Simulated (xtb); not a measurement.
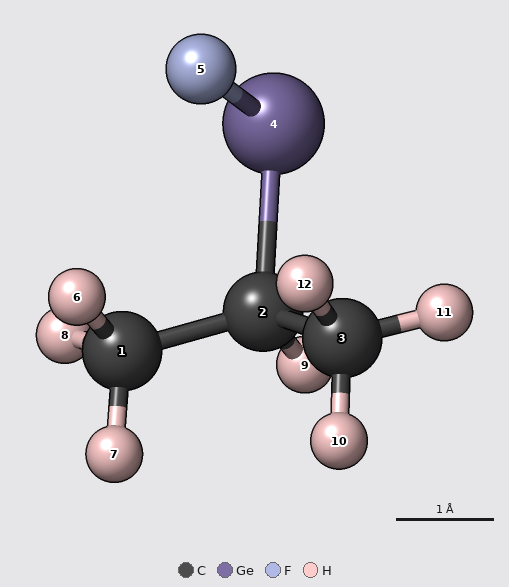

Fig. 1: The structure (ball-and-stick view, seen at a tilt; atoms are numbered from 1 in the order of the input). Sticks mark near contacts.

C₃H₇FGe: energy and gradient calculation

- system: C₃H₇FGe, SMILES C[CH](C)[Ge][F]
- method: GFN2-xTB (xtb 6.7.1)

The geometry comes from this level: PBE0-D4/def2-TZVP.

Input (coord)
```
$coord angs
    -0.7522000     0.0831000     1.0966000  C
     0.0571000    -0.6138000     0.0082000  C
     1.2370000     0.2351000    -0.4534000  C
    -1.1242000    -1.0321000    -1.5536000  Ge
    -1.5327000     0.6540000    -1.9018000  F
    -1.1643000     1.0275000     0.7316000  H
    -0.1244000     0.3100000     1.9657000  H
    -1.5866000    -0.5280000     1.4561000  H
     0.4264000    -1.5751000     0.3876000  H
     1.9054000     0.4637000     0.3844000  H
     1.8418000    -0.2652000    -1.2170000  H
     0.8938000     1.1855000    -0.8704000  H
$end
```

Command:
```bash
xtb coord --grad -c 0 --gfn 2 | tee xtb.out
```

Log
```
* xtb version 6.7.1
   ID    Z sym.   atoms
    1    6 C      1-3
    2   32 Ge     4
    3    9 F      5
    4    1 H      6-12

           -------------------------------------------------
          |                Calculation Setup                |
           -------------------------------------------------

          program call               : xtb coord --grad -c 0 --gfn 2
          coordinate file            : coord
          omp threads                :                     1

           -------------------------------------------------
          |                 G F N 2 - x T B                 |
           -------------------------------------------------

      * Hamiltonian:
        H0-scaling (s, p, d)           1.850000    2.230000    2.230000
        zeta-weighting                 0.500000
      * Dispersion:
        s8                             2.700000
        a1                             0.520000
        a2                             5.000000
        s9                             5.000000
      * Repulsion:
        kExp                           1.500000    1.000000
        rExp                           1.000000
      * Coulomb:
        alpha                          2.000000
        third order                    shell-resolved
        anisotropic                    true
        a3                             3.000000
        a5                             4.000000
        cn-shift                       1.200000
        cn-exp                         4.000000
        max-rad                        5.000000

          ...................................................
          :                      SETUP                      :
          :.................................................:
          :  # basis functions                  33          :
          :  # atomic orbitals                  32          :
          :  # shells                           18          :
          :  # electrons                        30          :
          :  max. iterations                   250          :
          :  Hamiltonian                  GFN2-xTB          :
          :  restarted?                      false          :
          :  GBSA solvation                  false          :
          :  PC potential                    false          :
          :  electronic temp.          300.0000000     K    :
          :  accuracy                    1.0000000          :
          :  -> integral cutoff          0.2500000E+02      :
          :  -> integral neglect         0.1000000E-07      :
          :  -> SCF convergence          0.1000000E-05 Eh   :
          :  -> wf. convergence          0.1000000E-03 e    :
          :  Broyden damping             0.4000000          :
          :  net charge                          0          :
          :  unpaired electrons                  0          :
          ...................................................

 iter      E             dE          RMSdq      gap      omega  full diag
   1    -16.6375393 -0.166375E+02  0.109E+01    1.35       0.0  T
   2    -16.7316683 -0.941290E-01  0.659E+00    3.91       1.0  T
   3    -16.8541679 -0.122500E+00  0.405E+00    2.29       1.0  T
   4    -16.8447229  0.944506E-02  0.218E+00    2.21       1.0  T
   5    -16.8595027 -0.147798E-01  0.633E-01    2.49       1.0  T
   6    -16.8600161 -0.513402E-03  0.121E-01    2.61       1.0  T
   7    -16.8600870 -0.709584E-04  0.420E-02    2.59       1.0  T
   8    -16.8600876 -0.545675E-06  0.129E-02    2.59       2.2  T
   9    -16.8600875  0.575645E-07  0.431E-03    2.59       6.7  T
  10    -16.8600877 -0.142201E-06  0.121E-03    2.59      23.9  T
  11    -16.8600877 -0.163922E-09  0.259E-04    2.59     111.4  T
  12    -16.8600877 -0.493444E-09  0.526E-05    2.59     548.6  T

   *** convergence criteria satisfied after 12 iterations ***

         #    Occupation            Energy/Eh            Energy/eV
      -------------------------------------------------------------
         1        2.0000           -0.7778290             -21.1658
       ...           ...                  ...                  ...
         9        2.0000           -0.4731843             -12.8760
        10        2.0000           -0.4713867             -12.8271
        11        2.0000           -0.4639557             -12.6249
        12        2.0000           -0.4556284             -12.3983
        13        2.0000           -0.4391373             -11.9495
        14        2.0000           -0.4282016             -11.6520
        15        2.0000           -0.3602443              -9.8027 (HOMO)
        16                         -0.2650773              -7.2131 (LUMO)
        17                         -0.1510927              -4.1114
        18                         -0.1087180              -2.9584
        19                          0.0107549               0.2927
        20                          0.0508614               1.3840
       ...                                ...                  ...
        32                          0.7580163              20.6267
      -------------------------------------------------------------
                  HL-Gap            0.0951671 Eh            2.5896 eV
             Fermi-level           -0.3126608 Eh           -8.5079 eV

 SCC (total)                   0 d,  0 h,  0 min,  0.005 sec
 SCC setup                      ...        0 min,  0.000 sec (  1.549%)
 Dispersion                     ...        0 min,  0.000 sec (  0.925%)
 classical contributions        ...        0 min,  0.000 sec (  0.351%)
 integral evaluation            ...        0 min,  0.001 sec ( 15.941%)
 iterations                     ...        0 min,  0.003 sec ( 49.137%)
 molecular gradient             ...        0 min,  0.002 sec ( 30.845%)
 printout                       ...        0 min,  0.000 sec (  1.097%)

         :::::::::::::::::::::::::::::::::::::::::::::::::::::
         ::                     SUMMARY                     ::
         :::::::::::::::::::::::::::::::::::::::::::::::::::::
         :: total energy             -16.710813259819 Eh    ::
         :: gradient norm              0.030585873943 Eh/a0 ::
         :: HOMO-LUMO gap              2.589627818449 eV    ::
         ::.................................................::
         :: SCC energy               -16.860080244815 Eh    ::
         :: -> isotropic ES            0.001204649984 Eh    ::
         :: -> anisotropic ES          0.003957089388 Eh    ::
         :: -> anisotropic XC          0.005161719569 Eh    ::
         :: -> dispersion             -0.007228977402 Eh    ::
         :: repulsion energy           0.149266984996 Eh    ::
         :: add. restraining           0.000000000000 Eh    ::
         :: total charge              -0.000000000000 e     ::
         :::::::::::::::::::::::::::::::::::::::::::::::::::::

           -------------------------------------------------
          |                Property Printout                |
           -------------------------------------------------

    * Orbital Energies and Occupations

         #    Occupation            Energy/Eh            Energy/eV
      -------------------------------------------------------------
         1        2.0000           -0.7778290             -21.1658
       ...           ...                  ...                  ...
         3        2.0000           -0.6009368             -16.3523
         4        2.0000           -0.5829259             -15.8622
         5        2.0000           -0.5415445             -14.7362
         6        2.0000           -0.4999808             -13.6052
         7        2.0000           -0.4891127             -13.3094
         8        2.0000           -0.4776714             -12.9981
         9        2.0000           -0.4731843             -12.8760
        10        2.0000           -0.4713867             -12.8271
        11        2.0000           -0.4639557             -12.6249
        12        2.0000           -0.4556284             -12.3983
        13        2.0000           -0.4391373             -11.9495
        14        2.0000           -0.4282016             -11.6520
        15        2.0000           -0.3602443              -9.8027 (HOMO)
        16                         -0.2650773              -7.2131 (LUMO)
        17                         -0.1510927              -4.1114
        18                         -0.1087180              -2.9584
        19                          0.0107549               0.2927
        20                          0.0508614               1.3840
        21                          0.0557613               1.5173
        22                          0.1047221               2.8496
        23                          0.1459997               3.9729
        24                          0.1620952               4.4108
        25                          0.1987422               5.4081
        26                          0.2216735               6.0320
       ...                                ...                  ...
        32                          0.7580163              20.6267
      -------------------------------------------------------------
                  HL-Gap            0.0951671 Eh            2.5896 eV
             Fermi-level           -0.3126608 Eh           -8.5079 eV

     #   Z          covCN         q      C6AA      α(0)
     1   6 C        3.774    -0.095    22.347     6.736
     2   6 C        3.754    -0.098    22.430     6.753
     3   6 C        3.774    -0.095    22.345     6.735
     4  32 Ge       1.644     0.367   247.738    32.927
     5   9 F        0.714    -0.300    12.335     4.147
     6   1 H        0.924     0.051     2.305     2.374
     7   1 H        0.924     0.030     2.583     2.513
     8   1 H        0.924     0.021     2.711     2.575
     9   1 H        0.924     0.016     2.791     2.613
    10   1 H        0.924     0.030     2.582     2.513
    11   1 H        0.924     0.021     2.713     2.576
    12   1 H        0.924     0.051     2.307     2.375

 Mol. C6AA /au·bohr⁶  :       1934.213964
 Mol. C8AA /au·bohr⁸  :      76421.986127
 Mol. α(0) /au        :         74.837603

Wiberg/Mayer (AO) data.
largest (>0.10) Wiberg bond orders for each atom

 ---------------------------------------------------------------------------
     #   Z sym  total        # sym  WBO       # sym  WBO       # sym  WBO
 ---------------------------------------------------------------------------
     1   6 C    3.996 --     2 C    1.001     7 H    0.980     8 H    0.977
                             6 H    0.977
     2   6 C    3.964 --     1 C    1.001     3 C    1.001     4 Ge   0.993
                             9 H    0.949
     3   6 C    3.996 --     2 C    1.001    10 H    0.980    11 H    0.977
                            12 H    0.977
     4  32 Ge   2.370 --     5 F    1.185     2 C    0.993
     5   9 F    1.214 --     4 Ge   1.185
     6   1 H    0.997 --     1 C    0.977
     7   1 H    0.999 --     1 C    0.980
     8   1 H    1.000 --     1 C    0.977
     9   1 H    1.000 --     2 C    0.949
    10   1 H    0.999 --     3 C    0.980
    11   1 H    1.000 --     3 C    0.977
    12   1 H    0.997 --     3 C    0.977
 ---------------------------------------------------------------------------

Topologies differ in total number of bonds
Writing topology from bond orders to xtbtopo.mol

molecular dipole:
                 x           y           z       tot (Debye)
 q only:        0.092      -0.853       0.028
   full:        0.300      -0.919       0.287       2.563
molecular quadrupole (traceless):
                xx          xy          yy          xz          yz          zz
 q only:       -0.924       3.876       1.722      -1.424       5.110      -0.797
  q+dip:       -1.017       3.560       2.482      -2.425       4.711      -1.466
   full:        0.250       3.596       0.890      -4.197       4.314      -1.140

           -------------------------------------------------
          | TOTAL ENERGY              -16.710813259819 Eh   |
          | GRADIENT NORM               0.030585873943 Eh/α |
          | HOMO-LUMO GAP               2.589627818449 eV   |
           -------------------------------------------------

------------------------------------------------------------------------
------------------------------------------------------------------------
 total:
 *  cpu-time:     0 d,  0 h,  0 min,  0.012 sec
 * ratio c/w:     0.999 speedup
 SCF:
 *  cpu-time:     0 d,  0 h,  0 min,  0.005 sec
 * ratio c/w:     1.000 speedup
```

Standard error
```
normal termination of xtb
```

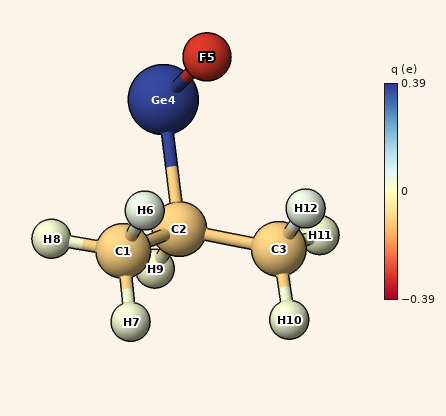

Fig. 2: Mulliken charges, as the colour of each atom (ball-and-stick view, seen at a tilt; atoms are numbered from 1 in the order of the input). By element: C −0.10, Ge +0.37, F −0.30 and H +0.02 to +0.05 e.

Summary

| quantity | value |
| --- | --- |
| outcome | converged |
| electrons treated | 30 |
| total energy | −16.710813 hartree |
| dispersion energy | −0.007229 hartree |
| basis functions | 33 |
| largest force | 1.121 eV/Å |
| HOMO | −9.80 eV |
| LUMO | −7.21 eV |
| dipole moment | 2.56 D |
| hardware | 1 thread of Intel Xeon (Sapphire Rapids), 16 GiB of memory available, shared host |
| peak memory | 0.07 GiB |
